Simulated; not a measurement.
## Run report: Mg₆ClO₆, nudged elastic band (part 2 of 3)

Continued. System: Mg₆ClO₆ (slab, 26 atoms in the cell). Method: DFT PBE, scalar-relativistic, plane waves, PAW, PAW set soft_1; cutoff 420 eV, 3×3×1 k-mesh, Fermi–Dirac smearing of 0.02 eV. The structure derives from an entry of the Crystallography Open Database. The run did not end well. The input holds or restrains some coordinates. It belongs to a series of runs on one base structure; here: band between the two ends.

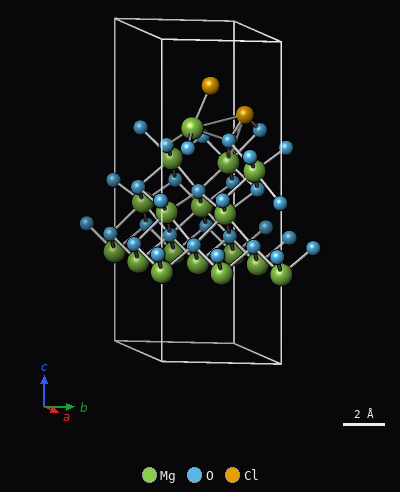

The structure as given in the input (ball-and-stick view of the cell of the calculation, with the vacuum cut short, seen slightly off an axis; bonded neighbours outside the cell are drawn too). An atom can appear more than once, as a periodic image.

What the program printed, continued:
```
NEB image 4
preconditioner: auto → LDOS  [insulator: Δε(μ)=0.102 eV  Ē_g=12.467 eV  σ=0.020 eV  W_gap=0.69  n_scr=108 (ndim 8)  ℏωp=16.5 eV  f_vac=0.417  D(μ)=9.92/eV (n_scr^D=52)  ε∞_Penn≈2.8  β→1.0]
  greatest PAW one-centre occupation: 1.000 electrons in one spin orbital (limit 2), on the Mg atom at site 20 (counted from 0), in its partial waves of l = 0
NEB image 5
preconditioner: auto → LDOS  [metal: Δε(μ)=0.016 eV  Ē_g=12.463 eV  σ=0.020 eV  W_gap=0.19  n_scr=108 (ndim 8)  ℏωp=16.5 eV  f_vac=0.416  D(μ)=17.83/eV (n_scr^D=120)  β→1.0]
NEB iter   2: max|band force component| = 2.513e0 eV/Å  barrier→ = 2.6563 eV  barrier← = 2.5968 eV  Δτ_max = 0.2000 Å  (93 SCF iters)
[... from here on the SCF iterations and repeated set-up lines of each step are left out, up to the last step ...]
NEB image 1
NEB image 2
NEB image 3
NEB image 4
NEB image 5
NEB iter   3: max|band force component| = 1.173e0 eV/Å  barrier→ = 2.2642 eV  barrier← = 2.2047 eV  Δτ_max = 0.1312 Å  (95 SCF iters)
NEB image 1
NEB image 2
NEB image 3
NEB image 4
NEB image 5
NEB iter   4: max|band force component| = 6.052e-1 eV/Å  barrier→ = 2.2044 eV  barrier← = 2.1449 eV  CI = image 3  Δτ_max = 0.1946 Å  (82 SCF iters)
NEB image 1
NEB image 2
NEB image 3
NEB image 4
NEB image 5
NEB iter   5: max|band force component| = 6.651e-1 eV/Å  barrier→ = 2.2898 eV  barrier← = 2.2304 eV  CI = image 3  Δτ_max = 0.0997 Å  (84 SCF iters)
NEB image 1
NEB image 2
NEB image 3
NEB image 4
NEB image 5
NEB iter   6: max|band force component| = 5.578e-1 eV/Å  barrier→ = 2.3314 eV  barrier← = 2.2719 eV  CI = image 3  Δτ_max = 0.0995 Å  (71 SCF iters)
NEB image 1
NEB image 2
NEB image 3
NEB image 4
NEB image 5
NEB iter   7: max|band force component| = 4.880e-1 eV/Å  barrier→ = 2.3337 eV  barrier← = 2.2742 eV  CI = image 3  Δτ_max = 0.1979 Å  (74 SCF iters)
NEB image 1
NEB image 2
NEB image 3
NEB image 4
NEB image 5
NEB iter   8: max|band force component| = 4.160e-1 eV/Å  barrier→ = 2.2800 eV  barrier← = 2.2205 eV  CI = image 3  Δτ_max = 0.1981 Å  (85 SCF iters)
NEB image 1
NEB image 2
NEB image 3
NEB image 4
NEB image 5
NEB iter   9: max|band force component| = 3.359e-1 eV/Å  barrier→ = 2.2231 eV  barrier← = 2.1637 eV  CI = image 3  Δτ_max = 0.1999 Å  (80 SCF iters)
NEB image 1
NEB image 2
NEB image 3
NEB image 4
NEB image 5
NEB iter  10: max|band force component| = 5.655e-1 eV/Å  barrier→ = 2.1968 eV  barrier← = 2.1374 eV  CI = image 3  Δτ_max = 0.1014 Å  (89 SCF iters)
NEB image 1
NEB image 2
NEB image 3
NEB image 4
NEB image 5
NEB iter  11: max|band force component| = 3.902e-1 eV/Å  barrier→ = 2.2001 eV  barrier← = 2.1406 eV  CI = image 3  Δτ_max = 0.1015 Å  (85 SCF iters)
NEB image 1
NEB image 2
NEB image 3
NEB image 4
NEB image 5
NEB iter  12: max|band force component| = 3.399e-1 eV/Å  barrier→ = 2.2133 eV  barrier← = 2.1539 eV  CI = image 3  Δτ_max = 0.2000 Å  (87 SCF iters)
NEB image 1
NEB image 2
NEB image 3
NEB image 4
NEB image 5
NEB iter  13: max|band force component| = 3.051e-1 eV/Å  barrier→ = 2.2133 eV  barrier← = 2.1539 eV  CI = image 3  Δτ_max = 0.2000 Å  (97 SCF iters)
NEB image 1
NEB image 2
NEB image 3
NEB image 4
NEB image 5
NEB iter  14: max|band force component| = 3.152e-1 eV/Å  barrier→ = 2.2019 eV  barrier← = 2.1424 eV  CI = image 3  Δτ_max = 0.1005 Å  (92 SCF iters)
NEB image 1
NEB image 2
NEB image 3
NEB image 4
NEB image 5
NEB iter  15: max|band force component| = 1.947e-1 eV/Å  barrier→ = 2.1951 eV  barrier← = 2.1356 eV  CI = image 3  Δτ_max = 0.1003 Å  (86 SCF iters)
NEB image 1
NEB image 2
NEB image 3
NEB image 4
NEB image 5
NEB iter  16: max|band force component| = 1.470e-1 eV/Å  barrier→ = 2.1893 eV  barrier← = 2.1299 eV  CI = image 3  Δτ_max = 0.1003 Å  (84 SCF iters)
NEB image 1
NEB image 2
NEB image 3
NEB image 4
NEB image 5
NEB iter  17: max|band force component| = 1.871e-1 eV/Å  barrier→ = 2.1852 eV  barrier← = 2.1257 eV  CI = image 3  Δτ_max = 0.0501 Å  (87 SCF iters)
NEB image 1
NEB image 2
NEB image 3
NEB image 4
NEB image 5
NEB iter  18: max|band force component| = 2.281e-1 eV/Å  barrier→ = 2.1837 eV  barrier← = 2.1243 eV  CI = image 3  Δτ_max = 0.0251 Å  (80 SCF iters)
NEB image 1
NEB image 2
NEB image 3
NEB image 4
NEB image 5
NEB iter  19: max|band force component| = 1.545e-1 eV/Å  barrier→ = 2.1832 eV  barrier← = 2.1237 eV  CI = image 3  Δτ_max = 0.0502 Å  (69 SCF iters)
NEB image 1
NEB image 2
NEB image 3
NEB image 4
NEB image 5
NEB iter  20: max|band force component| = 1.609e-1 eV/Å  barrier→ = 2.1822 eV  barrier← = 2.1228 eV  CI = image 3  Δτ_max = 0.1010 Å  (72 SCF iters)
NEB image 1
NEB image 2
NEB image 3
NEB image 4
NEB image 5
NEB iter  21: max|band force component| = 2.420e-1 eV/Å  barrier→ = 2.1828 eV  barrier← = 2.1233 eV  CI = image 3  Δτ_max = 0.1010 Å  (89 SCF iters)
NEB image 1
NEB image 2
NEB image 3
NEB image 4
NEB image 5
NEB iter  22: max|band force component| = 3.701e-1 eV/Å  barrier→ = 2.1820 eV  barrier← = 2.1226 eV  CI = image 3  Δτ_max = 0.1998 Å  (87 SCF iters)
NEB image 1
NEB image 2
NEB image 3
NEB image 4
NEB image 5
NEB iter  23: max|band force component| = 2.179e-1 eV/Å  barrier→ = 2.1780 eV  barrier← = 2.1185 eV  CI = image 3  Δτ_max = 0.1994 Å  (88 SCF iters)
NEB image 1
NEB image 2
NEB image 3
NEB image 4
NEB image 5
NEB iter  24: max|band force component| = 4.167e-1 eV/Å  barrier→ = 2.1756 eV  barrier← = 2.1161 eV  CI = image 3  Δτ_max = 0.1001 Å  (90 SCF iters)
NEB image 1
NEB image 2
NEB image 3
NEB image 4
NEB image 5
NEB iter  25: max|band force component| = 5.956e-1 eV/Å  barrier→ = 2.1745 eV  barrier← = 2.1151 eV  CI = image 3  Δτ_max = 0.1006 Å  (89 SCF iters)
NEB image 1
NEB image 2
NEB image 3
NEB image 4
NEB image 5
NEB iter  26: max|band force component| = 7.271e-1 eV/Å  barrier→ = 2.1738 eV  barrier← = 2.1143 eV  CI = image 3  Δτ_max = 0.1928 Å  (84 SCF iters)
NEB image 1
NEB image 2
NEB image 3
NEB image 4
NEB image 5
NEB iter  27: max|band force component| = 7.717e-1 eV/Å  barrier→ = 2.1733 eV  barrier← = 2.1139 eV  CI = image 3  Δτ_max = 0.1904 Å  (86 SCF iters)
NEB image 1
NEB image 2
NEB image 3
NEB image 4
NEB image 5
NEB iter  28: max|band force component| = 7.748e-1 eV/Å  barrier→ = 2.1730 eV  barrier← = 2.1136 eV  CI = image 3  Δτ_max = 0.1974 Å  (85 SCF iters)
NEB image 1
NEB image 2
NEB image 3
NEB image 4
NEB image 5
NEB iter  29: max|band force component| = 6.787e-1 eV/Å  barrier→ = 2.1734 eV  barrier← = 2.1139 eV  CI = image 3  Δτ_max = 0.2000 Å  (93 SCF iters)
NEB image 1
NEB image 2
NEB image 3
NEB image 4
NEB image 5
NEB iter  30: max|band force component| = 1.053e0 eV/Å  barrier→ = 2.1747 eV  barrier← = 2.1152 eV  CI = image 3  Δτ_max = 0.1001 Å  (85 SCF iters)
NEB image 1
NEB image 2
NEB image 3
NEB image 4
NEB image 5
NEB iter  31: max|band force component| = 7.940e-1 eV/Å  barrier→ = 2.1750 eV  barrier← = 2.1156 eV  CI = image 3  Δτ_max = 0.1012 Å  (90 SCF iters)
NEB image 1
NEB image 2
NEB image 3
NEB image 4
NEB image 5
NEB iter  32: max|band force component| = 2.559e-1 eV/Å  barrier→ = 2.1771 eV  barrier← = 2.1177 eV  CI = image 3  Δτ_max = 0.1997 Å  (92 SCF iters)
NEB image 1
NEB image 2
NEB image 3
NEB image 4
NEB image 5
NEB iter  33: max|band force component| = 1.289e-1 eV/Å  barrier→ = 2.1757 eV  barrier← = 2.1163 eV  CI = image 3  Δτ_max = 0.1877 Å  (91 SCF iters)
NEB image 1
NEB image 2
NEB image 3
NEB image 4
NEB image 5
NEB iter  34: max|band force component| = 4.933e-1 eV/Å  barrier→ = 2.1747 eV  barrier← = 2.1153 eV  CI = image 3  Δτ_max = 0.1006 Å  (84 SCF iters)
NEB image 1
preconditioner: auto → LDOS  [metal: Δε(μ)=0.025 eV  Ē_g=12.661 eV  σ=0.020 eV  W_gap=0.29  n_scr=108 (ndim 8)  ℏωp=16.5 eV  f_vac=0.428  D(μ)=20.73/eV (n_scr^D=176)  β→1.0]
NEB image 2
preconditioner: auto → LDOS  [metal: Δε(μ)=0.027 eV  Ē_g=12.695 eV  σ=0.020 eV  W_gap=0.32  n_scr=108 (ndim 8)  ℏωp=16.5 eV  f_vac=0.424  D(μ)=20.39/eV (n_scr^D=176)  β→1.0]
NEB im
[...]
SCF iter  12: F=-32071.110963 eV  HF=-32071.110964 eV  |F-HF|=6.82e-8  |Δ(HF+E_count)|=   1.59e-9  Δρ=3.44e-6  dr2=9.66e-8  ethr=4.85e-11  ⟨swp⟩=5.0  Hψ=2139  notcnv=0
SCF 274 converged in 12 iterations: F = -32071.110963 eV  dr2 = 9.66e-8
NEB image 3
iter 1 solved again at ethr=2.62e-5 eV; its pass at ethr=3.10e-3 eV (dr2=5.39e-2 eV) is discarded
SCF iter   1: F=—  HF=-32070.023355 eV  |F-HF|=—  |Δ(HF+E_count)|=         —  Δρ=3.51e-3  dr2=5.41e-2  ethr=2.62e-5  ⟨swp⟩=5.2  Hψ=2611  notcnv=0
preconditioner: auto → LDOS  [metal: Δε(μ)=0.041 eV  Ē_g=11.995 eV  σ=0.020 eV  W_gap=0.45  n_scr=108 (ndim 8)  ℏωp=16.4 eV  f_vac=0.409  D(μ)=16.85/eV (n_scr^D=108)  β→1.0]
SCF iter   2: F=—  HF=-32070.017878 eV  |F-HF|=—  |Δ(HF+E_count)|=   5.48e-3  Δρ=2.39e-3  dr2=1.63e-2  ethr=2.62e-5  ⟨swp⟩=3.0  Hψ=1154  notcnv=0
SCF iter   3: F=—  HF=-32070.016018 eV  |F-HF|=—  |Δ(HF+E_count)|=   1.86e-3  Δρ=1.05e-3  dr2=6.48e-3  ethr=7.91e-6  ⟨swp⟩=2.8  Hψ=1029  notcnv=0
SCF iter   4: F=—  HF=-32070.015985 eV  |F-HF|=—  |Δ(HF+E_count)|=   3.31e-5  Δρ=7.44e-4  dr2=4.16e-3  ethr=3.15e-6  ⟨swp⟩=2.0  Hψ=788  notcnv=0
SCF iter   5: F=—  HF=-32070.015900 eV  |F-HF|=—  |Δ(HF+E_count)|=   8.52e-5  Δρ=4.83e-4  dr2=1.50e-3  ethr=2.02e-6  ⟨swp⟩=2.0  Hψ=756  notcnv=0
SCF iter   6: F=—  HF=-32070.015993 eV  |F-HF|=—  |Δ(HF+E_count)|=   9.26e-5  Δρ=2.66e-4  dr2=4.71e-4  ethr=7.28e-7  ⟨swp⟩=2.0  Hψ=791  notcnv=0
SCF iter   7: F=—  HF=-32070.015981 eV  |F-HF|=—  |Δ(HF+E_count)|=   1.16e-5  Δρ=1.28e-4  dr2=1.12e-4  ethr=2.29e-7  ⟨swp⟩=2.0  Hψ=805  notcnv=0
SCF iter   8: F=—  HF=-32070.015994 eV  |F-HF|=—  |Δ(HF+E_count)|=   1.32e-5  Δρ=7.38e-5  dr2=3.35e-5  ethr=5.42e-8  ⟨swp⟩=2.0  Hψ=885  notcnv=0
SCF iter   9: F=—  HF=-32070.015908 eV  |F-HF|=—  |Δ(HF+E_count)|=   8.62e-5  Δρ=3.59e-5  dr2=8.89e-6  ethr=1.63e-8  ⟨swp⟩=2.0  Hψ=878  notcnv=0
SCF iter  10: F=—  HF=-32070.015908 eV  |F-HF|=—  |Δ(HF+E_count)|=   1.95e-7  Δρ=1.40e-5  dr2=1.66e-6  ethr=4.32e-9  ⟨swp⟩=2.0  Hψ=734  notcnv=0
SCF iter  11: F=—  HF=-32070.015908 eV  |F-HF|=—  |Δ(HF+E_count)|=   2.13e-7  Δρ=1.03e-5  dr2=6.86e-7  ethr=8.07e-10  ⟨swp⟩=2.2  Hψ=913  notcnv=0
SCF iter  12: F=-32070.015908 eV  HF=-32070.015908 eV  |F-HF|=5.08e-8  |Δ(HF+E_count)|=   7.31e-8  Δρ=3.38e-6  dr2=9.17e-8  ethr=4.85e-11  ⟨swp⟩=4.0  Hψ=2385  notcnv=0
SCF 275 converged in 12 iterations: F = -32070.015908 eV  dr2 = 9.17e-8
NEB image 4
iter 1 solved again at ethr=2.93e-5 eV; its pass at ethr=3.10e-3 eV (dr2=6.05e-2 eV) is discarded
SCF iter   1: F=—  HF=-32071.441801 eV  |F-HF|=—  |Δ(HF+E_count)|=         —  Δρ=3.45e-3  dr2=6.25e-2  ethr=2.93e-5  ⟨swp⟩=5.0  Hψ=2541  notcnv=0
preconditioner: auto → LDOS  [metal: Δε(μ)=0.024 eV  Ē_g=12.271 eV  σ=0.020 eV  W_gap=0.28  n_scr=108 (ndim 8)  ℏωp=16.4 eV  f_vac=0.414  D(μ)=19.09/eV (n_scr^D=152)  β→1.0]
SCF iter   2: F=—  HF=-32071.441114 eV  |F-HF|=—  |Δ(HF+E_count)|=   6.87e-4  Δρ=4.25e-3  dr2=6.15e-2  ethr=2.93e-5  ⟨swp⟩=5.0  Hψ=1288  notcnv=0
SCF iter   3: F=—  HF=-32071.430937 eV  |F-HF|=—  |Δ(HF+E_count)|=   1.02e-2  Δρ=1.38e-3  dr2=8.70e-3  ethr=2.93e-5  ⟨swp⟩=3.2  Hψ=1158  notcnv=0
SCF iter   4: F=—  HF=-32071.430723 eV  |F-HF|=—  |Δ(HF+E_count)|=   2.14e-4  Δρ=9.22e-4  dr2=4.25e-3  ethr=4.22e-6  ⟨swp⟩=1.4  Hψ=724  notcnv=0  defer=15
SCF iter   5: F=—  HF=-32071.430672 eV  |F-HF|=—  |Δ(HF+E_count)|=   5.04e-5  Δρ=7.08e-4  dr2=3.12e-3  ethr=2.06e-6  ⟨swp⟩=2.0  Hψ=637  notcnv=0  defer=15
SCF iter   6: F=—  HF=-32071.430721 eV  |F-HF|=—  |Δ(HF+E_count)|=   4.85e-5  Δρ=4.69e-4  dr2=1.53e-3  ethr=1.52e-6  ⟨swp⟩=1.4  Hψ=708  notcnv=0  defer=15
SCF iter   7: F=—  HF=-32071.430788 eV  |F-HF|=—  |Δ(HF+E_count)|=   6.71e-5  Δρ=2.53e-4  dr2=5.03e-4  ethr=7.41e-7  ⟨swp⟩=2.0  Hψ=724  notcnv=0  defer=15
SCF iter   8: F=—  HF=-32071.430767 eV  |F-HF|=—  |Δ(HF+E_count)|=   2.09e-5  Δρ=1.82e-4  dr2=2.19e-4  ethr=2.44e-7  ⟨swp⟩=1.2  Hψ=608  notcnv=0  defer=15
SCF iter   9: F=—  HF=-32071.430758 eV  |F-HF|=—  |Δ(HF+E_count)|=   9.46e-6  Δρ=1.06e-4  dr2=6.97e-5  ethr=1.06e-7  ⟨swp⟩=1.0  Hψ=570  notcnv=0  defer=15
SCF iter  10: F=—  HF=-32071.430629 eV  |F-HF|=—  |Δ(HF+E_count)|=   1.29e-4  Δρ=4.47e-5  dr2=1.40e-5  ethr=3.38e-8  ⟨swp⟩=2.0  Hψ=670  notcnv=0  defer=15
SCF iter  11: F=—  HF=-32071.430630 eV  |F-HF|=—  |Δ(HF+E_count)|=   1.32e-6  Δρ=2.22e-5  dr2=3.34e-6  ethr=6.78e-9  ⟨swp⟩=2.0  Hψ=767  notcnv=0  defer=15
SCF iter  12: F=—  HF=-32071.430630 eV  |F-HF|=—  |Δ(HF+E_count)|=   2.80e-7  Δρ=1.63e-5  dr2=1.13e-6  ethr=1.62e-9  ⟨swp⟩=2.0  Hψ=815  notcnv=0  defer=15
SCF iter  13: F=—  HF=-32071.430630 eV  |F-HF|=—  |Δ(HF+E_count)|=   5.69e-8  Δρ=7.79e-6  dr2=3.18e-7  ethr=5.49e-10  ⟨swp⟩=2.2  Hψ=793  notcnv=0  defer=15
SCF iter  14: F=—  HF=-32071.430630 eV  |F-HF|=—  |Δ(HF+E_count)|=   3.69e-8  Δρ=4.40e-6  dr2=1.10e-7  ethr=1.54e-10  ⟨swp⟩=2.0  Hψ=730  notcnv=0  defer=15
SCF iter  15: F=-32071.430630 eV  HF=-32071.430630 eV  |F-HF|=2.15e-8  |Δ(HF+E_count)|=   2.48e-8  Δρ=3.38e-6  dr2=5.66e-8  ethr=4.85e-11  ⟨swp⟩=4.4  Hψ=1839  notcnv=0
SCF 276 converged in 15 iterations: F = -32071.430630 eV  dr2 = 5.66e-8
NEB image 5
iter 1 solved again at ethr=4.76e-5 eV; its pass at ethr=3.10e-3 eV (dr2=9.81e-2 eV) is discarded
SCF iter   1: F=—  HF=-32070.939283 eV  |F-HF|=—  |Δ(HF+E_count)|=         —  Δρ=5.52e-3  dr2=9.87e-2  ethr=4.76e-5  ⟨swp⟩=5.6  Hψ=2823  notcnv=0  defer=1
preconditioner: auto → LDOS  [metal: Δε(μ)=0.047 eV  Ē_g=12.178 eV  σ=0.020 eV  W_gap=0.48  n_scr=108 (ndim 8)  ℏωp=16.5 eV  f_vac=0.407  D(μ)=12.28/eV (n_scr^D=64)  β→1.0]
SCF iter   2: F=—  HF=-32070.924398 eV  |F-HF|=—  |Δ(HF+E_count)|=   1.49e-2  Δρ=3.47e-3  dr2=4.15e-2  ethr=4.76e-5  ⟨swp⟩=5.2  Hψ=1206  notcnv=0
SCF iter   3: F=—  HF=-32070.920823 eV  |F-HF|=—  |Δ(HF+E_count)|=   3.58e-3  Δρ=2.00e-3  dr2=1.42e-2  ethr=2.01e-5  ⟨swp⟩=4.2  Hψ=1110  notcnv=0
SCF iter   4: F=—  HF=-32070.919703 eV  |F-HF|=—  |Δ(HF+E_count)|=   1.12e-3  Δρ=7.79e-4  dr2=3.00e-3  ethr=6.87e-6  ⟨swp⟩=2.0  Hψ=937  notcnv=0
SCF iter   5: F=—  HF=-32070.919612 eV  |F-HF|=—  |Δ(HF+E_count)|=   9.13e-5  Δρ=5.02e-4  dr2=1.56e-3  ethr=1.45e-6  ⟨swp⟩=2.0  Hψ=984  notcnv=0
SCF iter   6: F=—  HF=-32070.919509 eV  |F-HF|=—  |Δ(HF+E_count)|=   1.03e-4  Δρ=3.14e-4  dr2=6.83e-4  ethr=7.58e-7  ⟨swp⟩=2.0  Hψ=941  notcnv=0
SCF iter   7: F=—  HF=-32070.919514 eV  |F-HF|=—  |Δ(HF+E_count)|=   5.48e-6  Δρ=1.82e-4  dr2=2.28e-4  ethr=3.31e-7  ⟨swp⟩=2.0  Hψ=761  notcnv=0
SCF iter   8: F=—  HF=-32070.919533 eV  |F-HF|=—  |Δ(HF+E_count)|=   1.83e-5  Δρ=1.36e-4  dr2=1.21e-4  ethr=1.11e-7  ⟨swp⟩=2.0  Hψ=1000  notcnv=0
SCF iter   9: F=—  HF=-32070.919532 eV  |F-HF|=—  |Δ(HF+E_count)|=   7.73e-7  Δρ=8.19e-5  dr2=4.50e-5  ethr=5.89e-8  ⟨swp⟩=2.0  Hψ=840  notcnv=0
SCF iter  10: F=—  HF=-32070.919442 eV  |F-HF|=—  |Δ(HF+E_count)|=   9.04e-5  Δρ=4.67e-5  dr2=1.41e-5  ethr=2.18e-8  ⟨swp⟩=2.0  Hψ=782  notcnv=0
SCF iter  11: F=—  HF=-32070.919444 eV  |F-HF|=—  |Δ(HF+E_count)|=   1.91e-6  Δρ=3.19e-5  dr2=5.74e-6  ethr=6.85e-9  ⟨swp⟩=2.0  Hψ=774  notcnv=0
SCF iter  12: F=—  HF=-32070.919444 eV  |F-HF|=—  |Δ(HF+E_count)|=   2.42e-7  Δρ=2.08e-5  dr2=2.24e-6  ethr=2.79e-9  ⟨swp⟩=2.0  Hψ=880  notcnv=0
SCF iter  13: F=—  HF=-32070.919444 eV  |F-HF|=—  |Δ(HF+E_count)|=   6.34e-8  Δρ=1.29e-5  dr2=8.24e-7  ethr=1.09e-9  ⟨swp⟩=2.0  Hψ=824  notcnv=0
SCF iter  14: F=—  HF=-32070.919444 eV  |F-HF|=—  |Δ(HF+E_count)|=   2.37e-8  Δρ=1.06e-5  dr2=5.96e-7  ethr=4.00e-10  ⟨swp⟩=2.0  Hψ=812  notcnv=0
SCF iter  15: F=—  HF=-32070.919444 eV  |F-HF|=—  |Δ(HF+E_count)|=   3.20e-8  Δρ=7.70e-6  dr2=3.36e-7  ethr=2.89e-10  ⟨swp⟩=2.0  Hψ=861  notcnv=0
SCF iter  16: F=—  HF=-32070.919444 eV  |F-HF|=—  |Δ(HF+E_count)|=   3.32e-8  Δρ=4.50e-6  dr2=1.22e-7  ethr=1.63e-10  ⟨swp⟩=2.0  Hψ=827  notcnv=0
SCF iter  17: F=-32070.919444 eV  HF=-32070.919444 eV  |F-HF|=2.07e-8  |Δ(HF+E_count)|=   2.72e-8  Δρ=3.10e-6  dr2=6.11e-8  ethr=4.85e-11  ⟨swp⟩=4.0  Hψ=1782  notcnv=0
SCF 277 converged in 17 iterations: F = -32070.919444 eV  dr2 = 6.11e-8
NEB iter  55: max|band force component| = 4.369e-1 eV/Å  barrier→ = 1.5619 eV  barrier← = 1.5025 eV  CI = image 3  Δτ_max = 0.1014 Å  (72 SCF iters)
```
